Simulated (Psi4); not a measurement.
**SiH2: property calculation**

SiH2, computed with CAM-B3LYP/def2-QZVPPD, RKS (Psi4 1.11).

The geometry comes from this level: PBE0-D4/def2-TZVP.

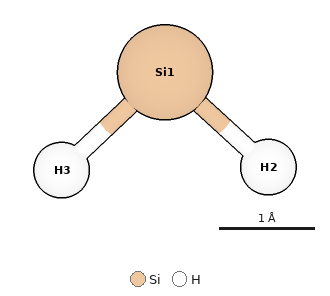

Fig. 1: The structure as given in the input (ball-and-stick view, seen at a tilt; atoms are numbered from 1 in the order of the input). Bond lengths as drawn: H–Si 1.53 Å.

## The input (input.in)
```
memory 1.6 GB

molecule mol {
  0 1
  Si    -0.491200     0.468600    -0.213600
  H      0.840300     0.578600     0.522500
  H     -0.349100    -1.047200    -0.308900
  symmetry c1
}

set {
  basis                def2-QZVPPD
  reference            rks
  puream               true
  scf_type             pk
  dft_radial_points    99
  dft_spherical_points 590
}

result, w = energy('cam-b3lyp', return_wfn=True)
oeprop(w, 'DIPOLE', 'QUADRUPOLE', 'MULLIKEN_CHARGES', 'LOWDIN_CHARGES', title='CAM-B3LYP')
```

Run as:
```bash
psi4 input.in input.out -n 1
```

## The program's output
```
Psi4 1.11 release

   => Loading Basis Set <=

    Name: DEF2-QZVPPD
    Role: ORBITAL
    Keyword: BASIS

         ---------------------------------------------------------
                                   SCF
                              RKS Reference
                        1 Threads,   1525 MiB Core
         ---------------------------------------------------------

  ==> Geometry <==

    Molecular point group: c1
    Full point group: Cs

    Geometry (in Angstrom), charge = 0, multiplicity = 1:

       Center              X                  Y                   Z               Mass
    ------------   -----------------  -----------------  -----------------  -----------------
         SI          -0.053788723294     0.047473989026    -0.000000000000    27.976926534650
         H            1.467596978103     0.158022655166     0.000000000000     1.007825032230
         H            0.025562163477    -1.475886630383    -0.000000000000     1.007825032230

  Running in c1 symmetry.

  Rotational constants: A =      7.86762  B =      7.04414  C =      3.71657 [cm^-1]
  Rotational constants: A = 235865.19038  B = 211177.93898  C = 111419.95372 [MHz]
  Nuclear repulsion =    9.956246036569164

  Charge       = 0
  Multiplicity = 1
  Electrons    = 16
  Nalpha       = 8
  Nbeta        = 8

  ==> Algorithm <==

  SCF Algorithm Type is PK.
  DIIS enabled.
  MOM disabled.
  Fractional occupation disabled.
  Guess Type is SAD.
  Energy threshold   = 1.00e-06
  Density threshold  = 1.00e-06
  Integral threshold = 1.00e-12

  ==> Primary Basis <==

  Basis Set: DEF2-QZVPPD
    Blend: DEF2-QZVPPD
    Number of shells: 46
    Number of basis functions: 142
    Number of Cartesian functions: 169
    Spherical Harmonics?: true
    Max angular momentum: 4

  ==> DFT Potential <==

   => LibXC <=

    Version 7.1.2

   => Composite Functional: CAM-B3LYP <=

    CAM-B3LYP Hyb-GGA Exchange-Correlation Functional

    Deriv               =              1
    GGA                 =           TRUE
    Meta                =          FALSE

    Exchange Hybrid     =           TRUE
    MP2 Hybrid          =          FALSE

   => Exchange Functionals <=

    0.3500         Becke 88 [omega = 0.3300]
    0.4600   Short-range recipe for B88 functional - erf [omega = 0.3300]

   => Exact (HF) Exchange <=

    0.4600            HF,LR [omega = 0.3300]
    0.1900               HF

   => Correlation Functionals <=

    0.1900   Vosko, Wilk & Nusair (VWN5)
    0.8100   Lee, Yang & Parr

   => LibXC Density Thresholds  <==

    XC_HYB_GGA_XC_CAM_B3LYP:  1.00E-14

   => Molecular Quadrature <=

    Radial Scheme          =       TREUTLER
    Pruning Scheme         =           NONE
    Nuclear Scheme         =       TREUTLER

    Blocking Scheme        =         OCTREE
    BS radius alpha        =              1
    Pruning alpha          =              1
    Radial Points          =             99
    Spherical Points       =            590
    Total Points           =         170573
    Total Blocks           =           1325
    Max Points             =            256
    Max Functions          =            142
    Weights Tolerance      =       1.00E-15

  ==> Integral Setup <==

  Using integral reordering PK algorithm.
  Sizing the integral batches needed.
  Building batch lookup table.
   Calculation information:
      Number of atoms:                   3
      Number of AO shells:              46
      Number of primitives:             71
      Number of atomic orbitals:       169
      Number of basis functions:       142

      Integral cutoff                 1.00e-12
      Number of threads:                 1

	Batch   1 pq = [       0,   10153] index = [             0,51546781] size =     51546781
  Task number: 2
  Buffer size: 30375000
  Buffer per thread: 2
  We computed 620588 shell quartets total.
  Whereas there are 584821 unique shell quartets.
     6.12 percent of shell quartets recomputed by reordering.

  Computing range-separated integrals for PK
  wK Task number: 1
  wK Buffer size: 60750000
  wK Buffer per thread: 1
  We computed 584423 wK shell quartets total.
  Whereas there are 584821 wK unique shell quartets.

  ==> DiskJK: Disk-Based J/K Matrices <==

    J tasked:                  Yes
    K tasked:                  Yes
    wK tasked:                 Yes
    Omega:               3.300E-01
    Memory [MiB]:             1029
    Schwarz Cutoff:          1E-12

  Cached 16.7% of DFT collocation blocks in 0.102 [GiB].

  Minimum eigenvalue in the overlap matrix is 2.0426571303E-04.
  Reciprocal condition number of the overlap matrix is 2.9277490397E-05.
    Using symmetric orthogonalization.

  ==> Pre-Iterations <==

  SCF Guess: Superposition of Atomic Densities via on-the-fly atomic UHF (no occupation information).

   -------------------------
    Irrep   Nso     Nmo
   -------------------------
     A        142     142
   -------------------------
    Total     142     142
   -------------------------

  ==> Iterations <==

                        Total Energy        Delta E     RMS |[F,P]|

   @RKS iter SAD:  -290.14258501394977   -2.90143e+02   0.00000e+00
   @RKS iter   1:  -290.61187491490824   -4.69290e-01   2.00890e-03 DIIS/ADIIS
   @RKS iter   2:  -290.62697970609707   -1.51048e-02   1.07680e-03 DIIS/ADIIS
   @RKS iter   3:  -290.63009886545285   -3.11916e-03   3.56066e-05 DIIS
   @RKS iter   4:  -290.63013623823565   -3.73728e-05   1.09849e-05 DIIS
   @RKS iter   5:  -290.63013987683848   -3.63860e-06   2.70630e-06 DIIS
   @RKS iter   6:  -290.63014001452308   -1.37685e-07   4.62418e-07 DIIS
  Energy and wave function converged.

  ==> Post-Iterations <==

   Electrons on quadrature grid:
      Ntotal   =   15.9999999189 ; deviation = -8.109e-08

    Orbital Energies [Eh]
    ---------------------

    Doubly Occupied:

       1A    -66.202054     2A     -5.368099     3A     -3.732263
       4A     -3.723510     5A     -3.720752     6A     -0.581590
       7A     -0.389835     8A     -0.300499

    Virtual:

       9A     -0.073960    10A      0.026108    11A      0.051542
      12A      0.082544    13A      0.089367    14A      0.090241
      15A      0.092842    16A      0.093351    17A      0.095085
      18A      0.142032    19A      0.157539    20A      0.169989
      21A      0.223484    22A      0.233204    23A      0.242128
      24A      0.255295    25A      0.268906    26A      0.288044
      27A      0.298977    28A      0.301039    29A      0.312658
      30A      0.341328    31A      0.358756    32A      0.365143
      33A      0.454802    34A      0.470083    35A      0.675887
      36A      0.680407    37A      0.684923    38A      0.689613
      39A      0.724511    40A      0.724989    41A      0.728651
      42A      0.747202    43A      0.780842    44A      0.788644
      45A      0.795233    46A      0.835076    47A      0.840366
      48A      0.903634    49A      0.929020    50A      0.959825
      51A      0.972023    52A      0.990179    53A      1.078331
      54A      1.099902    55A      1.257875    56A      1.317076
      57A      1.344885    58A      1.394467    59A      1.768686
      60A      1.780140    61A      1.788257    62A      1.822590
      63A      1.849093    64A      1.864419    65A      1.873060
      66A      1.908312    67A      1.973702    68A      1.984860
      69A      2.013642    70A      2.029786    71A      2.083415
      72A      2.106961    73A      2.138493    74A      2.194566
      75A      2.237447    76A      2.261660    77A      2.262447
      78A      2.280331    79A      2.421436    80A      2.521239
      81A      2.523204    82A      2.554768    83A      2.596865
      84A      2.664080    85A      2.677121    86A      2.681258
      87A      2.683297    88A      2.771711    89A      2.817295
      90A      2.818048    91A      3.279376    92A      3.285528
      93A      3.292406    94A      3.330843    95A      3.379120
      96A      3.406326    97A      3.631673    98A      3.717211
      99A      4.562393   100A      5.511524   101A      5.574565
     102A      5.579628   103A      5.637152   104A      5.641360
     105A      5.866710   106A      5.886276   107A      5.893296
     108A      5.927534   109A      6.016841   110A      6.083081
     111A      6.108364   112A      6.143472   113A      6.266682
     114A      6.298054   115A      6.510813   116A      6.593347
     117A      6.659980   118A      6.679827   119A      6.930500
     120A      6.931824   121A      7.891876   122A      7.901430
     123A      7.907406   124A      7.967483   125A      8.022595
     126A      8.125358   127A      8.147820   128A      8.187799
     129A      8.588456   130A      8.598359   131A      8.616898
     132A      8.768749   133A      8.810596   134A      8.858998
     135A      9.153555   136A      9.350927   137A     11.155882
     138A     11.976821   139A     12.032563   140A     16.271717
     141A     57.651190   142A    315.405899

    Final Occupation by Irrep:
              A
    DOCC [     8 ]
    NA   [     8 ]
    NB   [     8 ]

  @RKS Final Energy:  -290.63014001452308

   => Energetics <=

    Nuclear Repulsion Energy =              9.9562460365691638
    One-Electron Energy =                -421.8538021319125733
    Two-Electron Energy =                 137.5975185033807406
    DFT Exchange-Correlation Energy =     -16.3301024225603371
    Empirical Dispersion Energy =           0.0000000000000000
    VV10 Nonlocal Energy =                  0.0000000000000000
    Total Energy =                       -290.6301400145230218

Computation Completed

Properties will be evaluated at   0.000000,   0.000000,   0.000000 [a0]

Properties computed using the SCF density matrix

 Multipole Moments:

 ------------------------------------------------------------------------------------
     Multipole            Electronic (a.u.)      Nuclear  (a.u.)        Total (a.u.)
 ------------------------------------------------------------------------------------

 L = 1.  Multiply by 2.5417464519 to convert [e a0] to [Debye]
 Dipole X            :         -1.3684871            1.3986185            0.0301314
 Dipole Y            :          1.2078561           -1.2344223           -0.0265662
 Dipole Z            :         -0.0000000            0.0000000           -0.0000000
 Magnitude           :                                                    0.0401704

 ------------------------------------------------------------------------------------

	total time  =         25 seconds =       0.42 minutes

Properties will be evaluated at   0.000000,   0.000000,   0.000000 [a0]

Properties computed using the CAM-B3LYP density matrix

 Multipole Moments:

 ------------------------------------------------------------------------------------
     Multipole            Electronic (a.u.)      Nuclear  (a.u.)        Total (a.u.)
 ------------------------------------------------------------------------------------

 L = 1.  Multiply by 2.5417464519 to convert [e a0] to [Debye]
 Dipole X            :         -1.3684871            1.3986185            0.0301314
 Dipole Y            :          1.2078561           -1.2344223           -0.0265662
 Dipole Z            :         -0.0000000            0.0000000           -0.0000000
 Magnitude           :                                                    0.0401704

 L = 2.  Multiply by 1.3450342976 to convert [e a0^2] to [Debye ang]
 Quadrupole XX       :        -20.7613706            7.8384855          -12.9228851
 Quadrupole XY       :          0.1653573            0.5657881            0.7311454
 Quadrupole XZ       :          0.0000000            0.0000000            0.0000000
 Quadrupole YY       :        -20.7203115            7.9804922          -12.7398193
 Quadrupole YZ       :         -0.0000000            0.0000000           -0.0000000
 Quadrupole ZZ       :         -9.2535637            0.0000000           -9.2535637
 Traceless XX        :         -3.8496220            2.5654929           -1.2841291
 Traceless YY        :         -3.8085629            2.7074996           -1.1010633
 Traceless ZZ        :          7.6581849           -5.2729926            2.3851923

 ------------------------------------------------------------------------------------
  Mulliken Charges: (a.u.)
   Center  Symbol    Alpha    Beta     Spin     Total
       1    SI     6.92170  6.92170  0.00000  0.15660
       2     H     0.53915  0.53915  0.00000 -0.07830
       3     H     0.53915  0.53915  0.00000 -0.07830

   Total alpha =  8.00000, Total beta =  8.00000, Total charge = -0.00000

  Lowdin Charges: (a.u.)
   Center  Symbol    Alpha    Beta     Spin     Total
       1    SI     6.68152  6.68152  0.00000  0.63696
       2     H     0.65924  0.65924  0.00000 -0.31849
       3     H     0.65924  0.65924  0.00000 -0.31847

  Total alpha =  8.00000, Total beta =  8.00000, Total charge = -0.00000

    Psi4 run time: 0:00:24.96
```

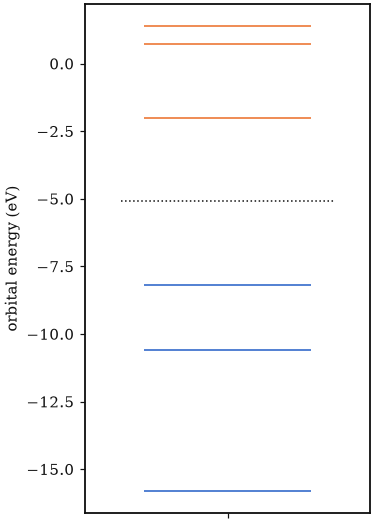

Fig. 2: Orbital energies near the frontier; the dotted line parts filled from empty levels, and levels within 0.02 eV of each other stand side by side. Highest filled −8.18 eV, lowest empty −2.01 eV, 6.17 eV apart.

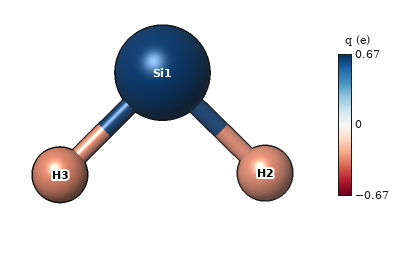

Fig. 3: Löwdin charges, as the colour of each atom (ball-and-stick view, seen on its broad side; atoms are numbered from 1 in the order of the input). By element: Si +0.64 and H −0.32 e.

## Summary

| quantity | value |
| --- | --- |
| outcome | converged |
| total energy | −290.630140 hartree |
| basis functions | 142 |
| HOMO | −8.18 eV |
| LUMO | −2.01 eV |
| dipole moment | 0.10 D |
| hardware | 1 thread of AMD EPYC (Zen 3), 24 GiB of memory available, shared host |
| wall time | 26 s |
| peak memory | 1.2 GiB |
